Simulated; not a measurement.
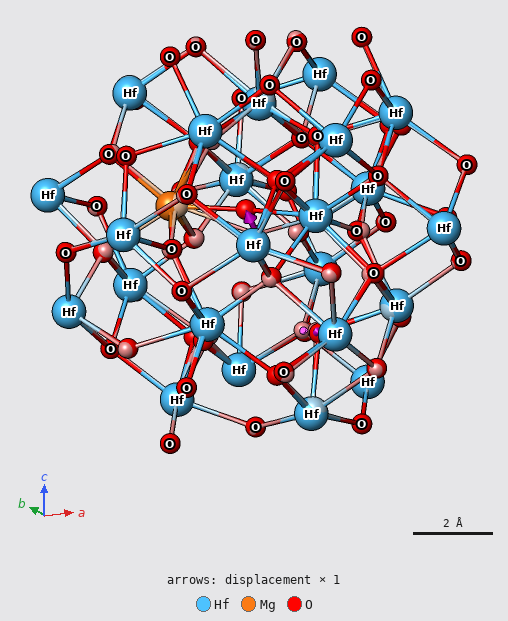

This is a relaxation of a defect cell of composition Hf30MgO64. The starting structure is drawn faded, the final one solid; purple arrows show the displacements, at their true length.

Style: ball-and-stick. Shown: the atoms within 5.8 Å of the atom that moves most (axes of the cell of the calculation (origin shifted)), slightly off an axis.

Computed with DFT, PBEsol, PAW, plane waves. (plane-wave cutoff 420 eV; k-point mesh 1 × 1 × 1; mesh shifted by (0.25, 0.25, 0.25); collinear spin; atoms relaxed in a fixed cell; force threshold 0.03 eV/Å; at most 80 steps)

Atoms of which element are displaced furthest, and by how much?

Oxygen: up to 0.79 Å, against 0.16 Å for magnesium.

What happened in the run?

The atom that moves furthest is an O atom (0.79 Å roughly along [−1 0 2]). By element the largest moves are O 0.79 Å, Mg 0.16 Å, Hf 0.11 Å. The cell stays as it was. Some distances before and after: Mg–O 2.185 → 2.402 Å, Mg–O 2.177 → 1.994 Å, Hf–Hf 3.359 → 3.511 Å, Hf–O 2.166 → 2.036 Å. Bond angles that change, for instance: Hf–O–Mg 128.9° → 164.5°, Hf–O–Hf 127.3° → 139.6°, Hf–O–Hf 104.2° → 113.7°. The energy falls by 2.090 eV per cell of the calculation in 8 geometry steps. The largest force component goes from 1.8 to 0.017 eV/Å. The program noted that the starting moments weren't kept. The run took 16 s on 1 × NVIDIA GB200 with 8 threads of Arm Neoverse-V2, peak memory 2.2 GiB.
